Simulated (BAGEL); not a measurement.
**GeSiH3ClO (SMILES Cl[SiH]1[O][GeH2]1), step by step**

We compute the energy (HF/def2-SVP), then the energy (NEVPT2(2,2)/def2-SVP) of GeSiH3ClO. 

The results are computed with BAGEL 1.2.2.

2 further runs of the same task are left out: 2 set aside as unsound or not needed.

### Step 1. The molecule

GeSiH3ClO has 7 atoms, charge 0, and is taken as a singlet. As SMILES, `Cl[SiH]1[O][GeH2]1`. The Ge4–H7 distance was set to 4.296 Å, away from the relaxed value. At this shape a bond of the SMILES string is far longer than usual.

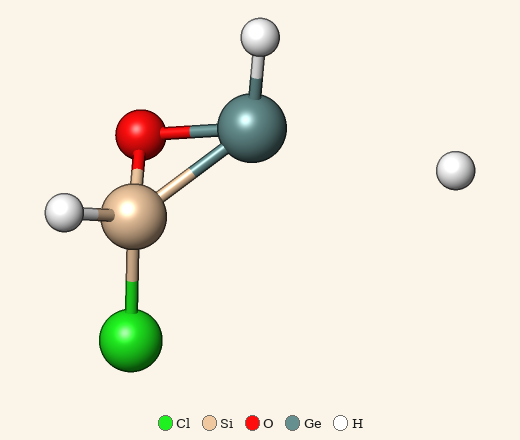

Viewed from a chosen angle; chlorine green, silicon light orange, oxygen red, germanium teal, hydrogen white.

### Step 2. A single-point energy at HF/def2-SVP (density fitting with svp-jkfit) (run 1)

Input file job.json:

```json
{ "bagel": [

{
  "title": "molecule",
  "basis": "svp",
  "df_basis": "svp-jkfit",
  "angstrom": true,
  "geometry": [
    { "atom": "Cl", "xyz": [      -1.452191,      -3.492673,      -0.274192 ] },
    { "atom": "Si", "xyz": [      -2.668191,      -2.042073,      -1.031692 ] },
    { "atom": "O", "xyz": [      -1.999091,      -0.990673,      -2.087292 ] },
    { "atom": "Ge", "xyz": [      -2.354091,       0.149027,      -0.602992 ] },
    { "atom": "H", "xyz": [      -3.936891,      -2.695773,      -1.414292 ] },
    { "atom": "H", "xyz": [      -3.299091,       1.270227,      -1.058092 ] },
    { "atom": "H", "xyz": [       1.377500,       1.710600,       0.843500 ] }
  ]
},

{
  "title": "hf"
},

{
  "title": "print",
  "file": "orbitals.molden",
  "orbitals": true
}

]}
```

Started as:

```sh
$ BAGEL_NUM_THREADS=1 BAGEL job.json > job.out
```

Output:

```text
* using 1 threads per process

  ===============================================================
  ===============================================================

  *** Geometry ***

  { "atom" : "Cl", "xyz" : [     -2.744243,     -6.600195,     -0.518148 ] },
  { "atom" : "Si", "xyz" : [     -5.042150,     -3.858959,     -1.949615 ] },
  { "atom" : "O", "xyz" : [     -3.777734,     -1.872101,     -3.944410 ] },
  { "atom" : "Ge", "xyz" : [     -4.448587,      0.281620,     -1.139490 ] },
  { "atom" : "H", "xyz" : [     -7.439646,     -5.094273,     -2.672625 ] },
  { "atom" : "H", "xyz" : [     -6.234378,      2.400381,     -1.999504 ] },
  { "atom" : "H", "xyz" : [      2.603098,      3.232566,      1.593984 ] },

  Number of auxiliary basis functions:      653

  Since a DF basis is specified, we compute 2- and 3-index integrals:
    o Being stored without compression. Storage requirement is 0.049 GB

  Number of basis functions:       97
  Number of electrons      :       74

    * METHOD: MOLECULE                             0.48

  *** RHF ***

  === Nuclear Repulsion ===
   412.8143967832

      * DIIS with orbital gradients will be used.

  === RHF iteration (svp) ===
      0      -2899.31210305          0.01793997           0.23
      1      -2899.21406009          0.01976989           0.17
      2      -2899.61156873          0.00412152           0.16
      3      -2899.63814898          0.00220671           0.16
      4      -2899.64732454          0.00031729           0.16
      5      -2899.64768586          0.00015580           0.16
      6      -2899.64777082          0.00008325           0.19
      7      -2899.64780447          0.00003266           0.20
      8      -2899.64780777          0.00001869           0.16
      9      -2899.64780858          0.00000899           0.16
     10      -2899.64780869          0.00000546           0.16
     11      -2899.64780874          0.00000207           0.16
     12      -2899.64780875          0.00000092           0.16
     13      -2899.64780875          0.00000051           0.16
     14      -2899.64780875          0.00000027           0.16
     15      -2899.64780875          0.00000016           0.18
     16      -2899.64780875          0.00000009           0.16
     17      -2899.64780875          0.00000005           0.16
     18      -2899.64780875          0.00000002           0.16
     19      -2899.64780875          0.00000001           0.16
     20      -2899.64780875          0.00000001           0.16
    * SCF iteration converged.

    * Permanent dipole moment:
           (    2.098417,     0.497182,     0.018531) a.u.

    * METHOD: HF                                   3.87

    * METHOD: PRINT                                0.04

  ===============================================================
```

It took 4.8 s on 1 thread of AMD EPYC 7R43 (Zen 3), shared host; peak memory 0.2 GiB.

### Step 3. A single-point energy at NEVPT2(2,2)/def2-SVP (density fitting with svp-jkfit) (run 2)

Input file job.json:

```json
{ "bagel" : [

{
  "title" : "molecule",
  "basis" : "svp",
  "df_basis" : "svp-jkfit",
  "angstrom" : true,
  "geometry" : [
    { "atom" : "Cl", "xyz" : [   -1.452191,   -3.492673,   -0.274192 ] },
    { "atom" : "Si", "xyz" : [   -2.668191,   -2.042073,   -1.031692 ] },
    { "atom" : "O", "xyz" : [   -1.999091,   -0.990673,   -2.087292 ] },
    { "atom" : "Ge", "xyz" : [   -2.354091,    0.149027,   -0.602992 ] },
    { "atom" : "H", "xyz" : [   -3.936891,   -2.695773,   -1.414292 ] },
    { "atom" : "H", "xyz" : [   -3.299091,    1.270227,   -1.058092 ] },
    { "atom" : "H", "xyz" : [    1.377500,    1.710600,    0.843500 ] }
  ]
},
{
  "title" : "hf"
},
{
  "title" : "casscf",
  "nstate" : 1,
  "nact" : 2,
  "nclosed" : 36,
  "active" : [37, 38],
  "maxiter" : 200,
  "natocc" : true
},
{
  "title" : "nevpt2",
  "nstate" : 1,
  "nact" : 2,
  "nclosed" : 36,
  "active" : [37, 38],
  "maxiter" : 200,
  "natocc" : true,
  "ncore" : 20
},
{
  "title" : "print",
  "file" : "orbitals.molden",
  "orbitals" : true
}

]}
```

Started as:

```sh
$ BAGEL_NUM_THREADS=1 BAGEL job.json > job.out
```

Output:

```text
* using 1 threads per process

  ===============================================================
  ===============================================================

  *** Geometry ***

  { "atom" : "Cl", "xyz" : [     -2.744243,     -6.600195,     -0.518148 ] },
  { "atom" : "Si", "xyz" : [     -5.042150,     -3.858959,     -1.949615 ] },
  { "atom" : "O", "xyz" : [     -3.777734,     -1.872101,     -3.944410 ] },
  { "atom" : "Ge", "xyz" : [     -4.448587,      0.281620,     -1.139490 ] },
  { "atom" : "H", "xyz" : [     -7.439646,     -5.094273,     -2.672625 ] },
  { "atom" : "H", "xyz" : [     -6.234378,      2.400381,     -1.999504 ] },
  { "atom" : "H", "xyz" : [      2.603098,      3.232566,      1.593984 ] },

  Number of auxiliary basis functions:      653

[... 21 lines left out ...]
    * SCF iteration converged.
[... 1 line left out ...]
    * Permanent dipole moment:
[... 27 lines left out ...]
    * Second-order optimization converged. *

     guess   0:   closed 1.                   open ..

  === FCI iteration ===

      0  0     -2899.62692602     9.00e-02      0.00
      1  0     -2899.78449661     1.08e-02      0.00
      2  0 *   -2899.78581827     6.21e-16      0.00

     * ci vector, state   0, <S^2> = 0.0000
       2.     0.7481804746
       .2    -0.6634952731

    * METHOD: CASSCF                               6.61

    * freezing 20 orbitals

  === DF-NEVPT2 calculation ===

    * 3-index integral transformation done
    * assembly done

      NEVPT2 correlation energy:   -0.6208824215      0.23

          (+0)     -0.5805054497
          (+0)'    -0.0045587769
          (+1)     -0.0129346294
          (+1)'    -0.0000000000
          (+2)     -0.0000141905
          (-1)     -0.0228380493
          (-1)'     0.0000000000
          (-2)     -0.0000313258

      NEVPT2 total energy:       -2900.4067006911

    * METHOD: NEVPT2                               0.49

    * METHOD: PRINT                                0.04

  ===============================================================
```

Run time: 12 s. Hardware: 1 thread of AMD EPYC 7R43 (Zen 3), shared host; peak memory 0.21 GiB.

### Step 4. Results

```
                                 quantity           value
         run 1, HF/def2-SVP: total energy  -2899.64781 Eh
        run 1, HF/def2-SVP: dipole moment          5.48 D
          run 1, HF/def2-SVP: HOMO energy        -6.96 eV
          run 1, HF/def2-SVP: LUMO energy        -2.77 eV
        run 1, HF/def2-SVP: HOMO–LUMO gap         4.19 eV
run 2, NEVPT2(2,2)/def2-SVP: total energy  -2900.40670 Eh
```

**Reading.** One bond (run 1, HF/def2-SVP) is far stretched, which a spin-restricted single reference describes badly; a broken-symmetry solution may lie lower.
